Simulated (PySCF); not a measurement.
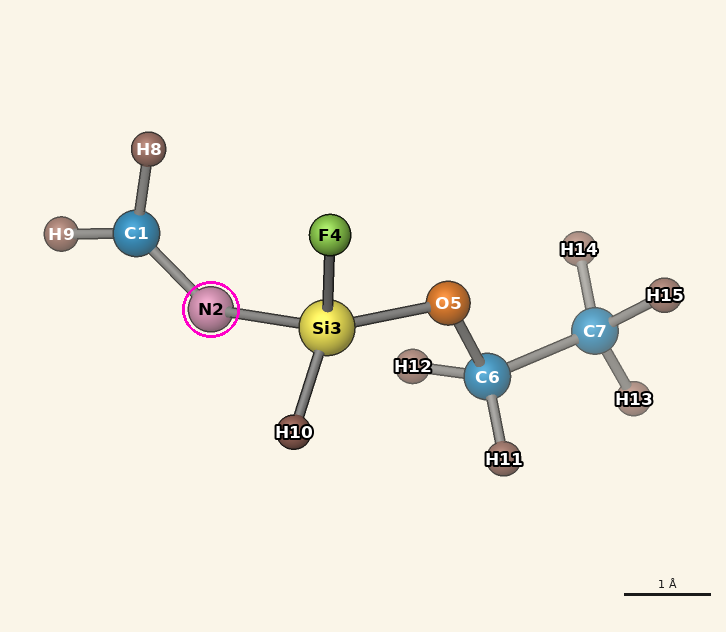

Orthographic view. Depth is shown by fading: the farther an atom, the more it takes the colour of the background. Geometry: a frame of a GFN2-xTB molecular-dynamics simulation, not a minimum.

Q: Which atoms are bonded to the circled atom?

A: The circled atom is N2; it is bonded to C1, Si3.

Q: Of C6 and H12, which is nearer the viewer?

A: C6; the bond to H12 points away from the viewer, so it looks shorter than its 1.14 Å.

Q: Which atom is nearest the viewer?

A: F4, 2.4 Å in front of the mean position.

Q: What is the shortest path along bonds from the circled atom to H14?

A: N2–Si3–O5–C6–C7–H14, 5 bonds; through space the two are 4.78 Å apart.

Time and hardware: the PBE0/pcSseg-1 NMR shielding run behind this (15 atoms in its input) took 55 s of wall time on one thread (processor not recorded).
